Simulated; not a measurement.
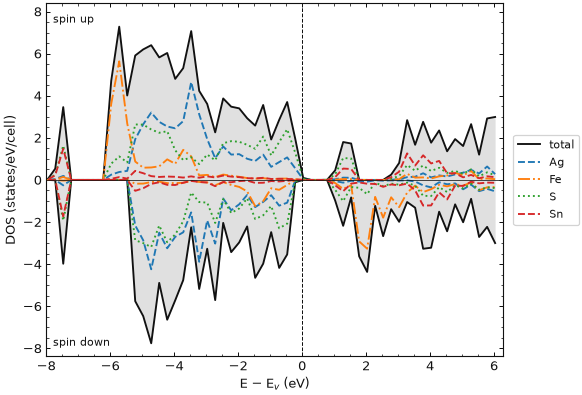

Density of states. Energies are counted from the top of the valence band. The partial curves are projected on Löwdin-orthogonalised atomic shells. Spin-down states are drawn negative.

System: FeAg2SnS4, space group P1, 8 atoms in the cell, a distorted cell.

```cif
data_structure
_symmetry_space_group_name_H-M 'P1'
_symmetry_Int_Tables_number 1
_cell_length_a 5.7749
_cell_length_b 5.8365
_cell_length_c 6.9044
_cell_angle_alpha 114.981
_cell_angle_beta 114.497
_cell_angle_gamma 90.209
_cell_volume 187.39
loop_
_atom_site_label
_atom_site_type_symbol
_atom_site_symmetry_multiplicity
_atom_site_Wyckoff_symbol
_atom_site_fract_x
_atom_site_fract_y
_atom_site_fract_z
_atom_site_occupancy
Fe1 Fe 1 a 0.97165 0.98620 0.98743 1
Sn1 Sn 1 a 0.47869 0.51746 0.00691 1
Ag1 Ag 1 a 0.24178 0.75511 0.50229 1
Ag2 Ag 1 a 0.76179 0.24994 0.51036 1
S1 S 1 a 0.34632 0.88189 0.26731 1
S2 S 1 a 0.62970 0.62554 0.74197 1
S3 S 1 a 0.88095 0.39648 0.25561 1
S4 S 1 a 0.13043 0.13794 0.75027 1
```

Computed with an electronic-structure code: DFT with r2SCAN, PAW plane waves, Ueff = 2.4 eV on Fe d, spin-polarised, 4×4×3 k mesh.

Is there a gap at the Fermi level, and how wide?

Answer. There is a gap; over the k points computed it is 0.83 eV.

Which states form the band edges?

Answer. By projected weight, the top eV of the valence band is S (60 %) and Ag (30 %); the bottom eV of the conduction band is S (40 %), Fe (35 %) and Sn (20 %).

Is the cell magnetic? Give the net moment.

Answer. The two spin channels differ: the cell has a net moment of 4.0 μB, with spin up in the majority.

Gaps of Fe, Co and Ni magnets come out somewhat low on these PAW datasets.

The run behind this (8 atoms in its input) took 4 min of wall time on one thread (processor not recorded). The program was a development build.
